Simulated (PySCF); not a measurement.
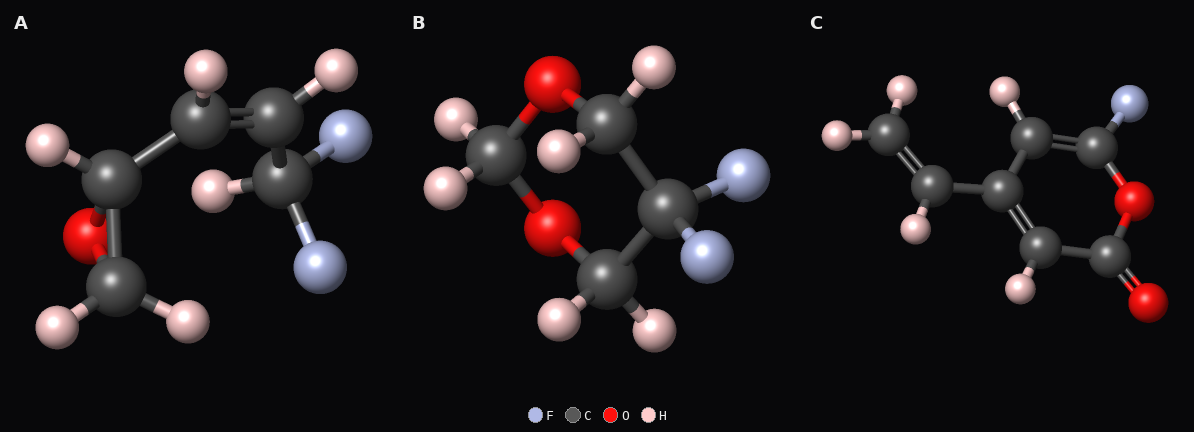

Simulated data, not a measurement (program: PySCF).

> Match each picture to its SMILES.
(1) C=Cc1cc(F)oc(=O)c1
(2) FC1(F)COCOC1
(3) FC(F)/C=C\[C@@H]1CO1

A is (3), B is (2), C is (1).

Time and hardware: 3 timed runs behind this (inputs of 14 to 15 atoms) took 82 s to 7 min of wall time each, on one thread of AMD EPYC 7R43 or Intel Xeon Platinum 8488C. The hosts were shared with other jobs, which can slow a run.
